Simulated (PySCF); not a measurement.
**C3H11NSi2: a changed input and its effect**

System: C3H11NSi2.
Method of run 1: GIAO PBE0/pcSseg-1 NMR shielding, non-relativistic, gas phase (PySCF 2.14.0).

The geometry comes from this level: GFN2-xTB. Text and figures count atoms from 1; the logs count them from 0 in places.

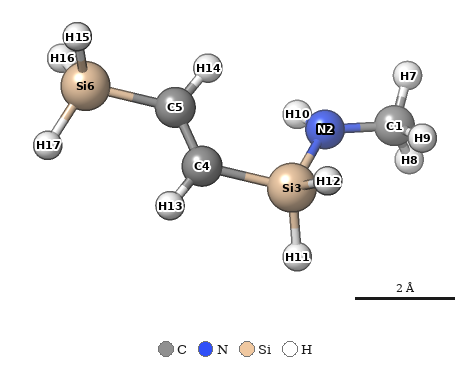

Figure 1. The structure as given in the input (ball-and-stick view, seen at a tilt; atoms are numbered from 1 in the order of the input). Bond lengths as drawn: C–C 1.33 Å, C–H 1.08 to 1.10 Å, C–N 1.44 Å, C–Si 1.88 Å, H–N 1.01 Å, H–Si 1.46 to 1.48 Å and N–Si 1.72 Å.

### The input, run 1
```
{"job": {"kind": "nmr", "xc": "PBE0", "basis": "pcSseg-1"}, "charge": 0, "multiplicity": 1}
C     -3.036797     0.760879     0.126138
N     -1.663302     0.322820     0.123043
Si    -0.907163    -0.397109    -1.242549
C      0.897028    -0.634823    -0.765870
C      1.546199     0.025631     0.190257
Si     3.353490    -0.204741     0.652744
H     -3.182981     1.541765     0.875700
H     -3.740391    -0.053598     0.334479
H     -3.274388     1.170410    -0.852946
H     -1.373748     0.007014     1.037112
H     -1.454927    -1.701677    -1.666392
H     -1.072997     0.560223    -2.342859
H      1.448039    -1.365790    -1.346055
H      0.988228     0.763142     0.757943
H      4.095281     1.030594     0.380732
H      3.445097    -0.503209     2.086737
H      3.926334    -1.309500    -0.118333
```

The first line tells a small driver script what to run in PySCF; the rest is the geometry in Å.

Launched with:
```bash
OMP_NUM_THREADS=1 python <driver script> task.json out
```

Hardware: 1 CPU thread, shared host.

### Output (run 1)
```
coarse grid: 14392 points
cycle   1  E = -754.0718815317  dE =  3.058e-01  |g| = 4.491e-01  |ddm| = 3.588e+00
cycle   2  E = -754.0439673876  dE =  2.791e-02  |g| = 5.690e-01  |ddm| = 1.013e+00
cycle   3  E = -754.1203170180  dE = -7.635e-02  |g| = 5.738e-02  |ddm| = 6.385e-01
cycle   4  E = -754.1208615965  dE = -5.446e-04  |g| = 2.695e-02  |ddm| = 7.004e-02
cycle   5  E = -754.1210270563  dE = -1.655e-04  |g| = 5.812e-03  |ddm| = 2.625e-02
cycle   6  E = -754.1210339628  dE = -6.906e-06  |g| = 2.798e-03  |ddm| = 6.979e-03
final grid: 127560 points
cycle   7  E = -754.1539964760  dE = -1.989e-05  |g| = 8.602e-03  |ddm| = 2.266e-02
cycle   8  E = -754.1539765855  dE =  1.989e-05  |g| = 1.238e-02  |ddm| = 1.855e-02
cycle   9  E = -754.1540144731  dE = -3.789e-05  |g| = 1.518e-03  |ddm| = 1.110e-02
cycle  10  E = -754.1540150464  dE = -5.733e-07  |g| = 2.938e-04  |ddm| = 1.334e-03
cycle  11  E = -754.1540150662  dE = -1.985e-08  |g| = 1.042e-04  |ddm| = 3.653e-04
cycle  12  E = -754.1540150685  dE = -2.216e-09  |g| = 2.450e-05  |ddm| = 9.285e-05
cycle  13  E = -754.1540150686  dE = -1.303e-10  |g| = 5.549e-06  |ddm| = 2.911e-05
converged SCF energy = -754.1540150686

GIAO shielding tensors (ppm)
atom      isotropic    diamagn.    paramagn.     s11        s22        s33       span
  0 C      154.557     239.397     -84.840    130.271    146.333    187.066     56.795
  1 N      257.332     326.477     -69.145    219.968    248.733    303.294     83.326
  2 Si     393.669     882.813    -489.144    353.067    371.771    456.170    103.103
  3 C       28.761     261.004    -232.243    -94.158     16.998    163.444    257.603
  4 C       35.442     259.801    -224.359    -90.944     14.426    182.842    273.786
  5 Si     420.685     879.812    -459.127    371.320    422.518    468.216     96.896
  6 H       28.667      27.371       1.296     23.310     26.865     35.827     12.518
  7 H       28.750      26.409       2.341     23.408     26.696     36.144     12.736
  8 H       29.082      27.630       1.452     25.137     27.139     34.969      9.832
  9 H       32.144      37.291      -5.147     22.308     32.132     41.994     19.686
 10 H       26.713      30.429      -3.716     23.316     24.658     32.166      8.851
 11 H       26.818      30.866      -4.049     24.102     25.075     31.276      7.174
 12 H       24.619      32.962      -8.343     21.360     24.395     28.102      6.742
 13 H       24.535      36.134     -11.599     20.489     23.149     29.968      9.480
 14 H       27.406      28.187      -0.781     24.542     25.547     32.130      7.588
 15 H       27.446      28.507      -1.061     24.445     25.862     32.032      7.587
 16 H       27.683      28.585      -0.902     24.711     26.583     31.755      7.044
```

The input of run 2 differs as follows (lines with − go, lines with + come):
```diff
-"basis": "pcSseg-1"
+"basis": "aug-cc-pVDZ"
+"pop": false
+"scf": {"guess": "sap"}
```

Predict how the results change.

The total energy of run 2 is 32.9 kcal/mol lower, which measures the change of settings and not a stability. The LUMO goes from −0.77 to −0.84 eV. The dipole moment goes from 1.14 to 1.02 D. Of all shieldings, the largest change is that of Si6, by +62.0 ppm. The SCF takes 16 iterations against 13. The basis functions go from 171 to 245.

### Output (run 2)
```
final grid: 127560 points
cycle   1  E = -713.6743630733  dE =  3.664e+01  |g| = 7.074e+00  |ddm| = 3.991e+02
cycle   2  E = -635.3709277471  dE =  7.830e+01  |g| = 1.247e+01  |ddm| = 4.020e+02
cycle   3  E = -738.3108768284  dE = -1.029e+02  |g| = 5.558e+00  |ddm| = 5.433e+01
cycle   4  E = -751.8514381459  dE = -1.354e+01  |g| = 2.397e+00  |ddm| = 2.619e+01
cycle   5  E = -751.3252998668  dE =  5.261e-01  |g| = 2.680e+00  |ddm| = 9.751e+00
cycle   6  E = -753.8123026015  dE = -2.487e+00  |g| = 1.188e+00  |ddm| = 6.932e+00
cycle   7  E = -754.1279950927  dE = -3.157e-01  |g| = 5.215e-01  |ddm| = 2.976e+00
cycle   8  E = -754.1716767199  dE = -4.368e-02  |g| = 3.340e-01  |ddm| = 1.431e+00
cycle   9  E = -754.2039895081  dE = -3.231e-02  |g| = 8.229e-02  |ddm| = 6.512e-01
cycle  10  E = -754.2062613133  dE = -2.272e-03  |g| = 2.955e-02  |ddm| = 3.564e-01
cycle  11  E = -754.2064775090  dE = -2.162e-04  |g| = 1.099e-02  |ddm| = 8.529e-02
cycle  12  E = -754.2065088211  dE = -3.131e-05  |g| = 1.835e-03  |ddm| = 2.743e-02
cycle  13  E = -754.2065097456  dE = -9.245e-07  |g| = 2.838e-04  |ddm| = 8.064e-03
cycle  14  E = -754.2065097739  dE = -2.825e-08  |g| = 1.052e-04  |ddm| = 1.634e-03
cycle  15  E = -754.2065097772  dE = -3.348e-09  |g| = 2.480e-05  |ddm| = 3.855e-04
cycle  16  E = -754.2065097774  dE = -1.664e-10  |g| = 6.566e-06  |ddm| = 7.897e-05
converged SCF energy = -754.2065097774

GIAO shielding tensors (ppm)
atom      isotropic    diamagn.    paramagn.     s11        s22        s33       span
  0 C      166.732     199.978     -33.245    144.786    156.282    199.129     54.343
  1 N      262.160     282.411     -20.251    231.022    254.573    300.886     69.863
  2 Si     451.147     893.120    -441.973    414.872    424.491    514.077     99.205
  3 C       48.142     201.364    -153.222    -65.650     35.426    174.649    240.299
  4 C       54.621     203.429    -148.809    -62.633     33.580    192.915    255.548
  5 Si     482.674     902.240    -419.566    431.243    485.122    531.656    100.413
  6 H       28.723      29.648      -0.925     23.553     27.049     35.567     12.014
  7 H       28.769      27.163       1.606     23.637     26.722     35.948     12.310
  8 H       29.173      27.983       1.190     25.275     27.367     34.877      9.602
  9 H       32.140      32.837      -0.697     22.838     32.165     41.417     18.578
 10 H       26.563      26.602      -0.040     23.119     24.439     32.130      9.011
 11 H       26.785      26.982      -0.197     23.973     25.138     31.244      7.271
 12 H       24.526      41.721     -17.195     21.082     24.455     28.042      6.960
 13 H       24.418      33.052      -8.634     19.995     23.439     29.821      9.826
 14 H       27.432      30.024      -2.593     24.596     25.536     32.164      7.568
 15 H       27.463      30.852      -3.388     24.479     25.797     32.114      7.635
 16 H       27.693      31.530      -3.837     24.841     26.429     31.809      6.968
```

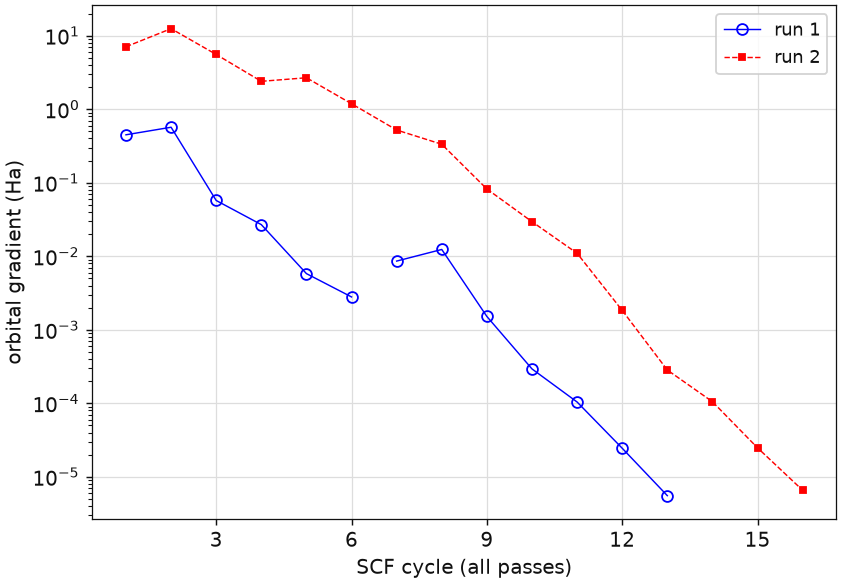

Figure 2. Convergence of the two runs: orbital gradient against the SCF cycle. A break in a curve parts two SCF passes (coarse and final grid). Run 1 takes 13 cycles in all, and run 2 takes 16.

### The two runs side by side

| quantity | run 1 | run 2 |
| --- | --- | --- |
| outcome | converged | converged |
| total energy (hartree) | −754.154015 | −754.206510 |
| HOMO (eV) | −6.73 | −6.73 |
| LUMO (eV) | −0.77 | −0.84 |
| dipole moment (D) | 1.14 | 1.02 |
| shielding of C1 (ppm) | 154.6 | 166.7 |
| shielding of N2 (ppm) | 257.3 | 262.2 |
| shielding of Si3 (ppm) | 393.7 | 451.1 |
| shielding of C4 (ppm) | 28.8 | 48.1 |
| shielding of C5 (ppm) | 35.4 | 54.6 |
| shielding of Si6 (ppm) | 420.7 | 482.7 |
| shielding of H11 (ppm) | 26.7 | 26.6 |
| SCF iterations | 13 | 16 |
| basis functions | 171 | 245 |
| wall time (shared host) | 20 s | 44 s |

Hardware for the timed runs behind this: one thread of Intel Xeon Platinum 8488C. The machines were shared with other jobs.
